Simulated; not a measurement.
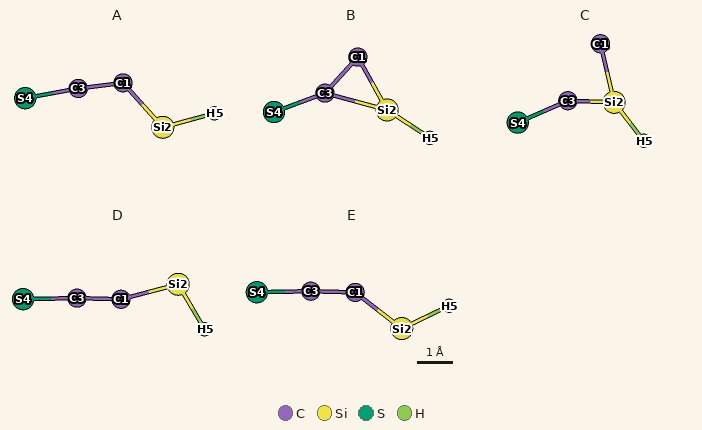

5 geometries from one relaxation of C₂HSSi (multiplicity 2), in shuffled order. A ball-and-stick model, seen face on.



These are results of an electronic-structure code, UKS PBE-D4/def2-SVP, not measurements. Set-up: force threshold 0.03 eV/Å; at most 250 steps.

> Order the frames from highest to lowest energy.

C, B, A, E, D. They are steps 0, 6, 11, 14, 20, at +765.1 kJ/mol, +173.1 kJ/mol, +31.1 kJ/mol, +10.8 kJ/mol relative to the last. After 18 accepted moves (20 points after the start) the energy has fallen by 765.1 kJ/mol. The largest force component goes from 27 to 0.011 eV/Å. The line search rejected the trial steps at points 13, 19 of the run, counted from 0. C1 moves most after the best rigid fit: 1.67 Å. By element the largest moves are C 1.67 Å, Si 1.08 Å, S 1.04 Å, H 0.92 Å. Among the contacts that change: Si2–S4 2.896 → 4.580 Å, Si2–C3 1.362 → 3.003 Å, C1–C3 1.931 → 1.293 Å, Si2–H5 1.420 → 1.533 Å. New bonds form, among them: C1–C3 (1.93 → 1.29 Å). Bonds break, among them: Si2–C3 (1.36 → 3.00 Å). Among the angles between lasting bonds that change: C1–Si2–H5 155.6° → 105.7°. The run took 36 s on 2 threads of Arm Neoverse V1, with other jobs on the host.
